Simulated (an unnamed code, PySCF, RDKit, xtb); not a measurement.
# NaB2GeH3: a search for the lowest isomer

Given the formula NaB2GeH3 and nothing else, which arrangement of the atoms is the most stable in the gas at 298.15 K, and what are its properties?

Plan: many cheap relaxations first (GFN2-xTB), then density-functional screening, relaxation at PBE0-D3(BJ)/def2-SVP, vibrations and a final energy. The numbers are computed, not measured.

7 further runs of the same task are left out: 7 set aside as unsound or not needed.

## (1) Possible bonding patterns

A program enumerates the bonding patterns with one Lewis structure each (two rings at most, one unusual centre or charged pair), with their diastereomers. O–O, O–halogen and N–halogen bonds and N–N–N chains are not drawn. That gives 55 candidates.

c015 B/[B]=[Ge+]/[NaH-]; c037 [B+]=[Ge@H-]([BH2])[Na]; c041 [BH3-]/[Ge+]=[B]/[Na]; c042 [Na][BH][BH][GeH]; c080 B=[B-]([Na])[GeH2+]; c093 [BH2]/[GeH]=[B]/[Na]; c095 [Na]/[B]=[B]/[GeH3]; c097 [NaH-][B+][B]=[GeH2]; c122 [BH]=[GeH][Na-][BH+]; c136 [BH3-]/[Ge+]=[B]\[Na]; c137 B=[B][Na-][GeH2+]; c173 [Na][BH][BH][GeH] (triplet); c223 B[BH][Ge][Na]; c234 [Na][Ge@@H]1[B+][BH2-]1; c258 [B+]1[BH][GeH2][Na-]1; c266 [BH2][Ge@@H]1[B+][Na-]1; c278 [BH+][Na-][B]=[GeH2]; c292 [BH2][Ge+]1[BH][Na-]1; c293 [BH]=[Ge+][BH2-][Na]; c298 [B][GeH2][BH][Na] (triplet); c324 B/[B]=[GeH]\[Na]; c338 [B+]=[B-]([Na])[GeH3]; c363 [Na][B]1[BH2-][GeH+]1; c377 B/[B]=[Ge+]\[NaH-]; c405 [Na][GeH]1[BH][BH]1; c410 [BH]=[Ge@H-]([BH+])[Na]; c452 [BH2][Ge][BH][Na] (triplet); c460 [Na][BH][B]=[GeH2]; c477 [NaH-][Ge+]1[BH][BH]1; c495 [BH]=[GeH][B+][NaH-]; c518 B[B]([Na])[GeH] (triplet); c528 [Na][B]1[BH][GeH2]1; c551 [BH]=[Ge+][Na-][BH2]; c576 B=[B][GeH2][Na]; c579 B[B]([Na])[GeH]; c600 [Na]/[B]=[BH-]/[GeH2+]; c601 [GeH3][B]1[B+][Na-]1; c639 [BH]1[BH][GeH+][Na-]1; c653 [BH2][Ge][BH][Na]; c681 B/[B]=[GeH]/[Na]; and 15 more.

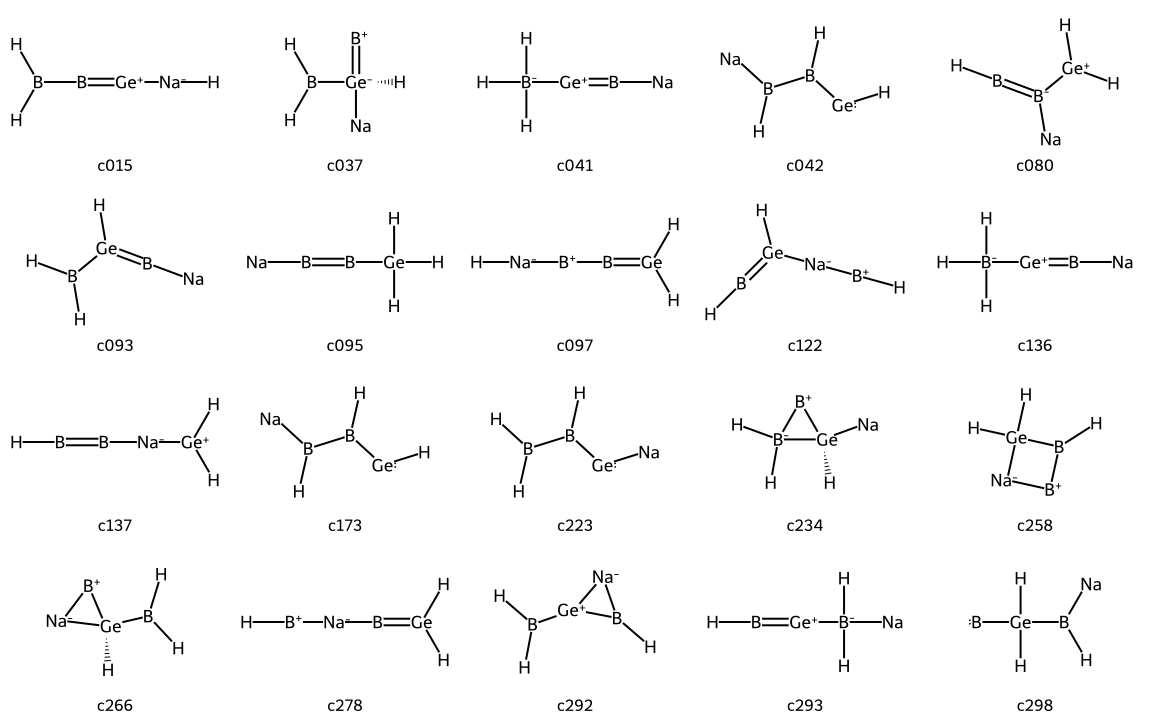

Structural formulas of the candidates (the first 20).

Candidates are built by distance geometry, with a force field where one applies, in up to four conformers (letters a to d). 10 starts with atoms placed at random are added, to find patterns that the rules miss.

## (2) Cheap relaxation of all starts

All 78 starts are relaxed the same way. One of them, c324a (enumerated, embedded by distance geometry and UFF), in full:

File start.xyz:

```xyz
7
c324a
B     -0.387258     2.225278    -1.047674
B      0.970317     0.747996    -0.256015
Ge     0.917744     2.164710    -1.634804
Na     1.091993     0.168424     1.259046
H     -0.460273     1.021108    -1.122215
H      0.218027     2.726166    -0.140624
H      1.102934     0.257222     1.238926
```

On the command line:

```bash
$ xtb start.xyz --gfn 2 --opt
```

Log, cut to the lines that bear on the results:

```text
* xtb version 6.7.1
[...]
          :  # basis functions                  25          :
[...]
          :  # electrons                        14          :
[...]
          :  Hamiltonian                  GFN2-xTB          :
[...]
          :  net charge                          0          :
          :  unpaired electrons                  0          :
[...]
   *** convergence criteria satisfied after 29 iterations ***
[...]
   *** GEOMETRY OPTIMIZATION CONVERGED AFTER 47 ITERATIONS ***
[...]
   *** convergence criteria satisfied after 3 iterations ***
[...]
         ::                     SUMMARY                     ::
         :::::::::::::::::::::::::::::::::::::::::::::::::::::
         :: total energy              -6.081085539208 Eh    ::
         :: gradient norm              0.000423761229 Eh/a0 ::
         :: HOMO-LUMO gap              1.684508528890 eV    ::
         ::.................................................::
         :: SCC energy                -6.135916371344 Eh    ::
         :: -> isotropic ES            0.068411944990 Eh    ::
         :: -> anisotropic ES         -0.000575429342 Eh    ::
         :: -> anisotropic XC          0.001407914829 Eh    ::
         :: -> dispersion             -0.004353203948 Eh    ::
         :: repulsion energy           0.054830832136 Eh    ::
         :: add. restraining           0.000000000000 Eh    ::
         :: total charge              -0.000000000000 e     ::
         :::::::::::::::::::::::::::::::::::::::::::::::::::::
[...]
         7        2.0000           -0.2759478              -7.5089 (HOMO)
         8                         -0.2140432              -5.8244 (LUMO)
[...]
          | TOTAL ENERGY               -6.081085539208 Eh   |
          | GRADIENT NORM               0.000423761229 Eh/α |
          | HOMO-LUMO GAP               1.684508528890 eV   |
           -------------------------------------------------
[...]
```

## (3) The minima found

75 of the 78 relaxations converged; 45 ended on a minimum already found. 30 distinct structures remain, the lowest 22 here:

```csv
label,start,SMILES after,spin,energy (kcal/mol),note
c041a,drawn and random,[BH2]1[BH]2[Ge][Na]12 ‡,singlet,0.0,bonds changed
c639a,drawn,[Na][Ge]1[BH][BH2]1 ‡,singlet,2.8,bonds changed
c925a,drawn,[BH]1[BH]2[GeH][Na]12 ‡,singlet,6.6,bonds changed
c377a,drawn and random,[NaH][Ge]1[BH][BH]1 ‡,singlet,9.9,bonds changed
c093a,drawn and random,[BH2][B]1[Na][H][Ge]1 ‡,singlet,16.7,bonds changed
c513,random and drawn,[BH2][B]1[Na][H][Ge]1 ‡,singlet,16.7,
c370,random,[BH2][B]1[Na][GeH]1 ‡,singlet,16.7,
c579a,drawn and random,[BH2][B]1[Na][H][Ge]1 ‡,singlet,16.8,H-bridged
c234a,drawn,[BH2][B][GeH][Na] ‡,singlet,20.9,bonds changed
c898b,drawn,B[BH][Ge][Na],triplet,22.3,
c477a,drawn and random,[NaH][Ge]1[BH][BH]1 ‡,singlet,22.7,bonds changed
c034,random,[BH2][B][Ge][NaH] ‡,singlet,27.3,
c452a,drawn,B[BH][Ge][Na],triplet,28.0,bonds changed
c173b,drawn,[NaH][Ge]1[BH][BH]1 ‡,triplet,30.5,bonds changed
c173c,drawn,[BH][BH][GeH][Na] ‡,triplet,37.1,bonds changed
c518b,drawn,B[B][Ge][NaH],triplet,41.4,bonds changed
c930a,drawn and random,[GeH2][B]1[BH][Na]1 ‡,singlet,42.2,bonds changed
c097a,drawn,[BH][B][GeH][NaH] ‡,singlet,44.9,bonds changed
c696a,drawn,[BH][B][GeH][NaH] ‡,singlet,44.9,bonds changed
c696b,drawn,[BH][B][GeH][NaH] ‡,singlet,45.2,
c576a,drawn,[BH][B][GeH][NaH] ‡,singlet,47.2,bonds changed
c836a,drawn,[BH][B][GeH2].[Na] ‡,singlet,54.7,loosely bound
```

‡ marks the bonded skeleton alone, with all bonds drawn single: no Lewis structure was assigned that passes a check against the bond lengths.

GFN2-xTB has no spin polarisation, so it can't rank spin states and is rough for open shells.

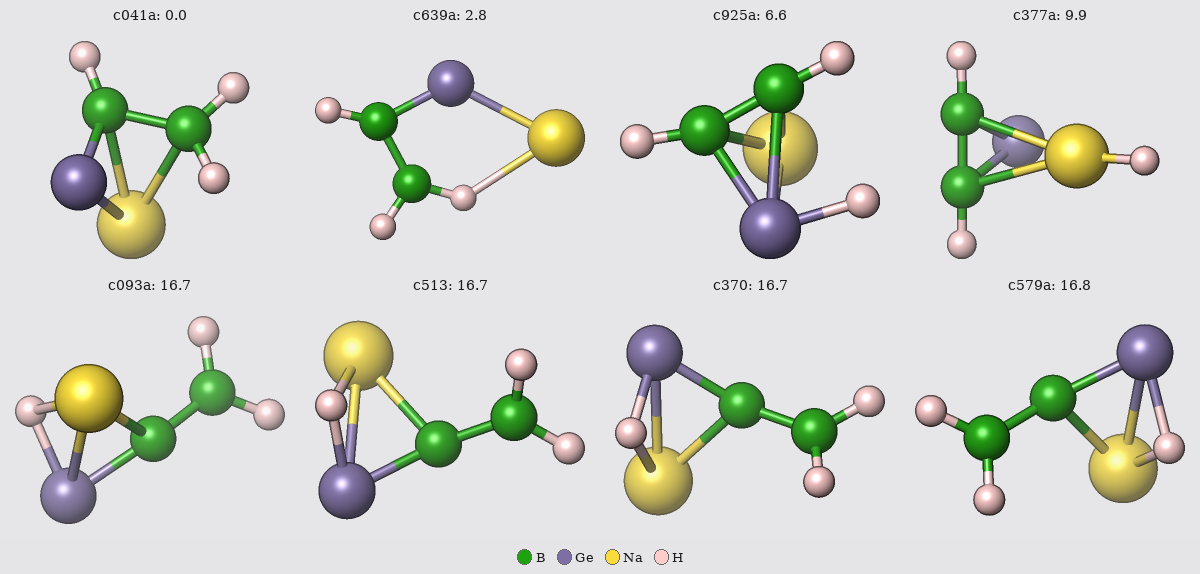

The 8 lowest minima that did not fall apart, with their GFN2-xTB energies in kcal/mol.

## (4) Single points on the low minima

A choice of the minima (the low ones first, few conformers of a pattern, up to a cap) and the lowest that fell apart get a single point at r2SCAN-D4/def2-SVP on the tight-binding geometry, and one at HF/STO-3G for comparison. The lowest singlets are also tried as triplets at the same geometry (label ending in t). Within 25 kcal/mol but not screened, among others: c370, c579a. The first, c041a:

File input.yaml:

```yaml
crystal:
  periodic: [false, false, false]
  atoms:
    - symbol: B
      position_ang: [-1.740357, -0.638811, 0.088902]
    - symbol: B
      position_ang: [-1.940370, -1.031858, 1.659701]
    - symbol: Ge
      position_ang: [-0.532166, -2.289282, 1.501278]
    - symbol: Na
      position_ang: [-2.943112, -2.920251, 0.311754]
    - symbol: H
      position_ang: [-2.516861, -0.359271, 2.449854]
    - symbol: H
      position_ang: [-1.068661, -1.186795, -0.752894]
    - symbol: H
      position_ang: [-2.209190, 0.367254, -0.337248]
basis:
  gaussian: {orbitals: def2-SVP}
hamiltonian: {xc: r2scan, dispersion: d4}
scf: {lower_state_search: "off"}
```

On the command line:

```bash
$ dft run input.yaml --threads 2 --pin off --max-ram 4350MiB --events-out events.jsonl --progress --plain --runs-dir runs
```

Log, cut to the lines that bear on the results:

```text
Warning: RAYON_NUM_THREADS=2 ignored (pool sized by the plan → 2); use --threads N
Functional definition: r2SCAN
  name "r2SCAN"
[...]
1008 factors; their error is unknown
[...]
mean field -62322.82030072 eV, -2290.3214021268 hartree, gradient 5.8e-6 eV, S^2 0.000000; 0 other end points of the search recorded, 0 dependent functions left out
reference -62322.82031538 eV, -2290.3214026655 hartree; 28, 28 occupied and 62, 62 virtual orbitals, 1008 factors
Total energy: -62322.85399253 eV, -2290.3226402779 hartree
Checks for a lower state left out: stability, starts, cluster_reference, orbital_swaps, neighbouring_geometries, increment
```

It took 2 s on 2 threads of Arm Neoverse V1, shared host.

Relative energies in kcal/mol, each column from its lowest structure that stays in one piece:

```csv
label,SMILES,spin,GFN2-xTB,HF/STO-3G,r2SCAN-D4/def2-SVP
c041a,[BH2]1[BH]2[Ge][Na]12 ‡,singlet,0.0,0.0,0.0
c639a,[Na][Ge]1[BH][BH2]1 ‡,singlet,2.8,12.4,2.9
c925a,[BH]1[BH]2[GeH][Na]12 ‡,singlet,6.6,27.8,7.0
c898b,B[BH][Ge][Na],triplet,22.3,10.2,19.2
c093a,[BH2][B]1[Na][H][Ge]1 ‡,singlet,16.7,33.3,20.7
c513,[BH2][B]1[Na][H][Ge]1 ‡,singlet,16.7,34.5,21.0
c234a,[BH2][B][GeH][Na] ‡,singlet,20.9,19.5,25.7
c452a,B[BH][Ge][Na],triplet,28.0,17.9,27.2
c041at,[BH2]1[BH]2[Ge][Na]12 ‡,triplet,–,–,33.0
c173c,[BH][BH][GeH][Na] ‡,triplet,37.1,59.3,39.9
c925at,[BH]1[BH]2[GeH][Na]12 ‡,triplet,–,–,42.4
c460a,[BH]1[B]2[Na][Ge]12.[H][H] ‡,singlet,58.5,83.3,44.7
c639at,[Na][Ge]1[BH][BH2]1 ‡,triplet,–,–,50.5
c173b,[NaH][Ge]1[BH][BH]1 ‡,triplet,30.5,102.2,77.5
c518b,B[B][Ge][NaH],triplet,41.4,96.9,78.1
c377a,[NaH][Ge]1[BH][BH]1 ‡,singlet,9.9,129.2,79.5
c477a,[NaH][Ge]1[BH][BH]1 ‡,singlet,22.7,117.7,80.5
```

‡ marks the bonded skeleton alone, with all bonds drawn single: no Lewis structure was assigned that passes a check against the bond lengths.

Measured from c041a, GFN2-xTB misplaces c377a by 70 kcal/mol against r2SCAN-D4/def2-SVP, so minima dropped on its energies alone could hide the lowest isomer.

## (5) Patterns that tight binding lost

Some ordinary bonding patterns rearranged or fell apart under GFN2-xTB. Their starts are relaxed at r2SCAN-D4/def2-SVP instead (label ending in r). The first, c095ar:

File input.yaml:

```yaml
basis:
  gaussian:
    orbitals: def2-SVP
crystal:
  periodic: [false, false, false]
  atoms:
    - symbol: B
      position_ang: [-2.297251, -2.697228, -0.668545]
    - symbol: B
      position_ang: [-2.021262, -1.826146, 0.606346]
    - symbol: Ge
      position_ang: [-2.472469, -0.587065, 0.420157]
    - symbol: Na
      position_ang: [0.272774, -1.524999, 2.268098]
    - symbol: H
      position_ang: [-2.576638, 0.922487, 0.770846]
    - symbol: H
      position_ang: [-1.202522, -0.943967, -0.276926]
    - symbol: H
      position_ang: [-2.661114, -1.473326, 1.693322]
hamiltonian:
  xc: {name: r2SCAN}
  dispersion: d4
scf:
  lower_state_search: "off"
relax:
  f_tol: 0.01
```

On the command line:

```bash
$ dft run input.yaml --threads 2 --pin off --max-ram 4350MiB --events-out events.jsonl --progress --plain --runs-dir runs
```

Log, cut to the lines that bear on the results:

```text
Warning: RAYON_NUM_THREADS=2 ignored (pool sized by the plan → 2); use --threads N
[...]
[... 2 set-up lines as earlier in the session ...]
[...]
1008 factors; their error is unknown
[...]
mean field -62305.15220676 eV, -2289.6721116495 hartree, gradient 2.2e-6 eV, S^2 0.000000; 0 other end points of the search recorded, 0 dependent functions left out
[...]
reference -62305.15222198 eV, -2289.6721122086 hartree; 28, 28 occupied and 62, 62 virtual orbitals, 1008 factors
[...]
Atom 3 at    -0.829036    -3.093897    -0.078317 Å, force    -0.000086    -0.001008     0.002213 eV/Å
Atom 4 at    -2.826140     0.505873    -1.490479 Å, force    -0.000838     0.000447    -0.000470 eV/Å
Atom 5 at    -2.245487    -0.357910     1.787319 Å, force    -0.001367     0.001216    -0.002732 eV/Å
Atom 6 at    -1.440602    -1.760384     3.206922 Å, force    -0.000276    -0.000799    -0.007574 eV/Å
Dipole moment:     0.634394    -1.161165     0.065749 e Å
Checks for a lower state left out: stability, starts, cluster_reference, orbital_swaps, neighbouring_geometries, increment
```

It took 74 s on 2 threads of Arm Neoverse V1, shared host.

Energies at r2SCAN-D4/def2-SVP after that relaxation, from the lowest structure of the screen (which was not relaxed at this level):

```csv
label,SMILES,spin,energy (kcal/mol)
c095ar,[H]1[BH]2[Na]3[GeH][B]123 ‡,singlet,15.5
c528ar,[Na][B]1[BH][GeH2]1,singlet,33.5
c687ar,[H]1[Na]2[GeH]3[BH][B]123 ‡,singlet,7.9
```

‡ marks the bonded skeleton alone, with all bonds drawn single: no Lewis structure was assigned that passes a check against the bond lengths.

## (6) Relaxing the best candidates

6 candidates are relaxed at PBE0-D3(BJ)/def2-SVP (chosen among the lowest in one piece, with other spins of them). The first, c041a:

File input.yaml:

```yaml
crystal:
  periodic: [false, false, false]
  atoms:
    - {symbol: B, position_ang: [-1.740357, -0.638811, 0.088902]}
    - {symbol: B, position_ang: [-1.940370, -1.031858, 1.659701]}
    - {symbol: Ge, position_ang: [-0.532166, -2.289282, 1.501278]}
    - {symbol: Na, position_ang: [-2.943112, -2.920251, 0.311754]}
    - {symbol: H, position_ang: [-2.516861, -0.359271, 2.449854]}
    - {symbol: H, position_ang: [-1.068661, -1.186795, -0.752894]}
    - {symbol: H, position_ang: [-2.209190, 0.367254, -0.337248]}
basis:
  gaussian:
    orbitals: def2-SVP
hamiltonian:
  xc: pbe0
  dispersion: d3bj
scf:
  lower_state_search: "off"
relax:
  f_tol: 0.003
```

On the command line:

```bash
$ dft run input.yaml --threads 2 --pin off --max-ram 4350MiB --events-out events.jsonl --progress --plain --runs-dir runs
```

Log, cut to the lines that bear on the results:

```text
Warning: RAYON_NUM_THREADS=2 ignored (pool sized by the plan → 2); use --threads N
[...]
Functional definition: PBE0
  name "PBE0"
[...]
972 factors; integrals over basis functions are off by at most 2.2e-4 eV
[...]
mean field -62312.88931919 eV, -2289.9564452869 hartree, gradient 5.2e-6 eV, S^2 0.000000; 0 other end points of the search recorded, 0 dependent functions left out
[...]
Atom 3 at    -4.092088    -1.279565     0.643343 Å, force    -0.000417     0.000172    -0.000956 eV/Å
Atom 4 at    -2.578300    -1.649507     2.556976 Å, force     0.000627     0.000399    -0.000996 eV/Å
Atom 5 at    -0.490459    -0.810140    -0.345388 Å, force    -0.001790     0.000680     0.000146 eV/Å
Atom 6 at    -2.318356    -0.774997    -0.959060 Å, force    -0.001378    -0.001863     0.001831 eV/Å
Dipole moment:    -1.796182    -0.057304    -0.233194 e Å
Checks for a lower state left out: stability, starts, cluster_reference, orbital_swaps, neighbouring_geometries, increment
```

Wall time 40 s (2 threads of Arm Neoverse V1, shared host).

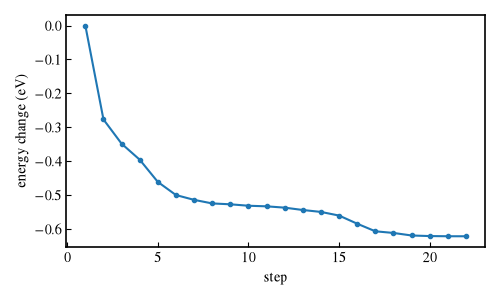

Energy along the run, all evaluated steps.

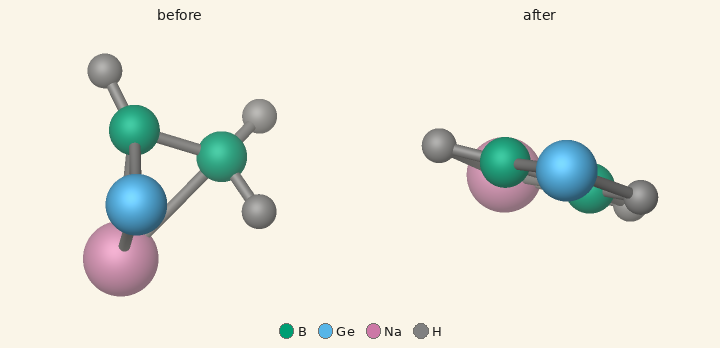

Before and after, at one scale.

After the run. Bond lengths: B1–B2 1.597 Å, B1–Ge3 2.182 Å, B2–Ge3 1.970 Å, B1–Na4 2.470 Å, B2–Na4 2.448 Å, B2–H5 1.213 Å, B1–H6 1.299 Å, B1–H7 1.228 Å. Some angles: B1–B2–Ge3 74.6°, B1–B2–Na4 71.8°, Ge3–B2–Na4 146.4°, B2–B1–Ge3 60.5°, B2–B1–Na4 70.3°, Ge3–B1–Na4 130.8°, B1–Ge3–B2 44.9°, B1–Na4–B2 37.9°, B1–B2–H5 148.4°, Ge3–B2–H5 136.9°.

## (7) Ranking at PBE0-D3(BJ)/def2-SVP

```csv
label,spin,r2SCAN-D4/def2-SVP (kcal/mol),"PBE0-D3(BJ)/def2-SVP, relaxed (kcal/mol)",time,note
c925a,singlet,7.0,0.0,45 s,same minimum as c041a
c041a,singlet,0.0,0.0,40 s,rearranged to [H]1[Ge]2[BH]3[Na][BH]132 ‡
c639a,singlet,2.9,0.0,81 s,same minimum as c041a
c687ar,singlet,7.9,24.4,10 s,
c898b,triplet,19.2,31.2,41 s,rearranged to [BH]1[BH2][Na][Ge]1 ‡
c095ar,singlet,15.5,33.2,8.7 s,H-bridged
```

‡ marks the bonded skeleton alone, with all bonds drawn single: no Lewis structure was assigned that passes a check against the bond lengths.

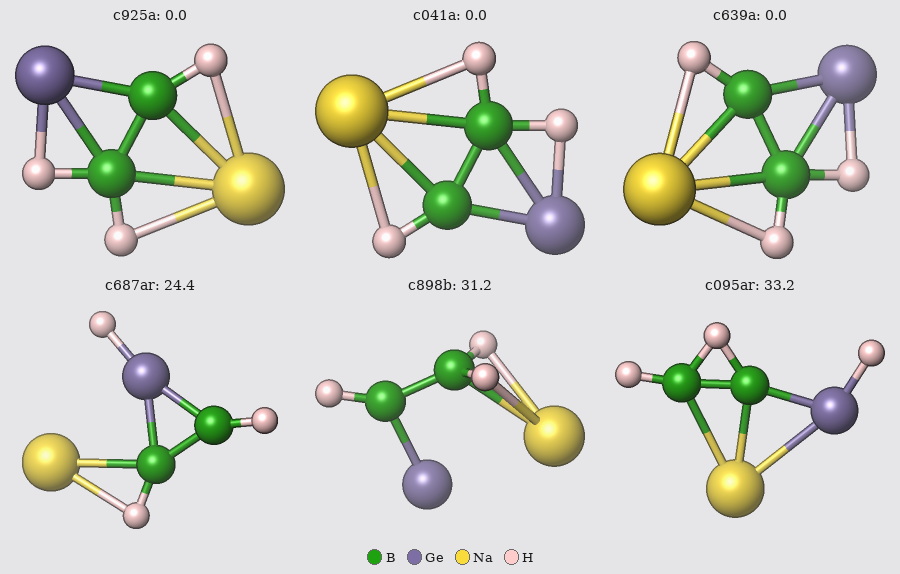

The relaxed structures, with energies at PBE0-D3(BJ)/def2-SVP in kcal/mol.

## (8) Vibrations and thermal terms

The lowest few in one piece go on as finalists (c095ar drops out). Harmonic vibrations at PBE0-D3(BJ)/def2-SVP test each finalist and give the zero-point energy and the thermal terms. The first, c041a:

File input.yaml:

```yaml
crystal:
  periodic: [false, false, false]
  atoms:
    - {symbol: B, position_ang: [-1.704047, -0.990951, 0.082134]}
    - {symbol: B, position_ang: [-1.851644, -1.376403, 1.624454]}
    - {symbol: Ge, position_ang: [0.084177, -1.177451, 1.318888]}
    - {symbol: Na, position_ang: [-4.092088, -1.279565, 0.643343]}
    - {symbol: H, position_ang: [-2.578300, -1.649507, 2.556976]}
    - {symbol: H, position_ang: [-0.490459, -0.810140, -0.345388]}
    - {symbol: H, position_ang: [-2.318356, -0.774997, -0.959060]}
basis:
  gaussian:
    orbitals: def2-SVP
total_charge: 0
hamiltonian:
  xc: {name: PBE0}
  dispersion: d3bj
scf:
  lower_state_search: "off"
phonons: {}
```

On the command line:

```bash
$ dft run input.yaml --threads 2 --pin off --max-ram 4350MiB --events-out events.jsonl --progress --plain --runs-dir runs
```

Log, cut to the lines that bear on the results:

```text
Warning: RAYON_NUM_THREADS=2 ignored (pool sized by the plan → 2); use --threads N
[... 2 set-up lines as earlier in the session ...]
[...]
975 factors; integrals over basis functions are off by at most 3.2e-4 eV
[...]
mean field -62313.51795469 eV, -2289.9795472155 hartree, gradient 2.0e-6 eV, S^2 0.000000; 0 other end points of the search recorded, 0 dependent functions left out
[...]
Atom 5 at    -0.490459    -0.810140    -0.345388 Å, force    -0.001703     0.000665     0.000019 eV/Å
Atom 6 at    -2.318356    -0.774997    -0.959060 Å, force    -0.001383    -0.001857     0.001837 eV/Å
Dipole moment:    -1.796181    -0.057304    -0.233195 e Å
Vibrations: 63.63 191.76 248.98 380.85 484.31 641.29 676.48 711.80 784.16 856.20 1056.93 1444.38 1993.97 2455.91 2591.70 cm⁻¹, zero-point energy 0.903989 eV
Checks for a lower state left out: stability, starts, cluster_reference, orbital_swaps, neighbouring_geometries, increment
```

It took 65 s on 2 threads of Arm Neoverse V1, shared host.

## (9) Zero-point energy and free-energy terms

At 298.15 K and 1 atm, ideal gas, rigid rotor and harmonic oscillator:

```csv
label,SMILES,spin,point group,lowest mode (cm⁻¹),zero-point (kcal/mol),G − E (kcal/mol)
c041a,[H]1[Ge]2[BH]3[Na][BH]132 ‡,singlet,Cs,64,20.8,1.8
c687ar,[H]1[Na]2[GeH]3[BH][B]123 ‡,singlet,Cs,88,19.4,0.2
c898b,[BH]1[BH2][Na][Ge]1 ‡,triplet,Cs,104,19.7,-0.4
```

‡ marks the bonded skeleton alone, with all bonds drawn single: no Lewis structure was assigned that passes a check against the bond lengths.

(Continued in part 2 of 2.)
